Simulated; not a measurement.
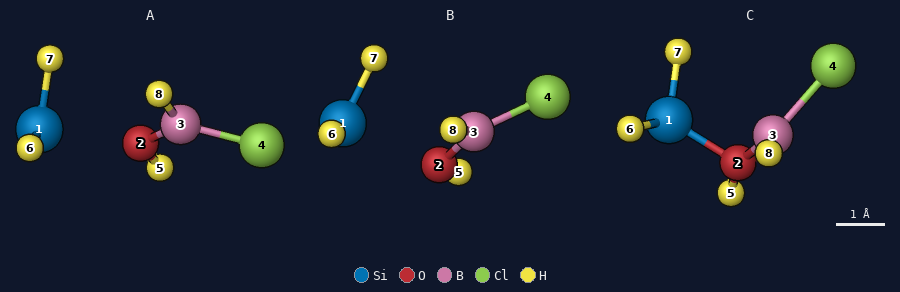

3 geometries from one relaxation of BSiH₄OCl, in shuffled order. A ball-and-stick model, seen at a tilt.

The run was meant to prepare an end point of a later path (hydrogen shift) calculation, from a guessed geometry; whether the relaxed structure still is that end point isn't judged here.

Level of theory: RKS CAM-B3LYP/def2-SVP. Settings: no spin polarisation; force threshold 0.02 eV/Å; at most 50 steps.

Q: Put them in the order of the run, from the start to the converged end.

A: C, B, A. They are steps 0, 7, 20, at +2.518 eV, +0.077 eV relative to the last. Over 19 accepted moves (20 points after the start) the energy falls by 2.518 eV. Largest force component: 5.2 eV/Å at the start, 0.013 eV/Å at the end. The line search rejected the trial step at point 19 of the run, counted from 0. The largest move after the best rigid fit is that of Cl4, 1.76 Å. Largest moves by element: Cl 1.76 Å, H 1.28 Å, Si 0.69 Å, O 0.41 Å, B 0.29 Å. Some distances before and after: Si1–B3 2.476 → 3.222 Å, Si1–H5 2.109 → 2.670 Å, Si1–O2 1.690 → 2.149 Å, B3–Cl4 1.943 → 1.747 Å. Among the angles between lasting bonds that change: B3–O2–H5 155.1° → 116.2°, H6–Si1–H7 110.6° → 93.2°, Cl4–B3–H8 117.0° → 122.5°.

The CAM-B3LYP/def2-SVP relaxation behind this (8 atoms in its input) needed 58 s of wall time on 2 threads of Intel Xeon Platinum 8259CL (Skylake/Cascade Lake), with a peak memory of 0.21 GiB. Launch command: `dft run input.yaml --threads 2 --pin off --max-ram 3072MiB --backend cpu --events-out ev --progress --plain --runs-dir out`. The host was shared, and the program was a development build.
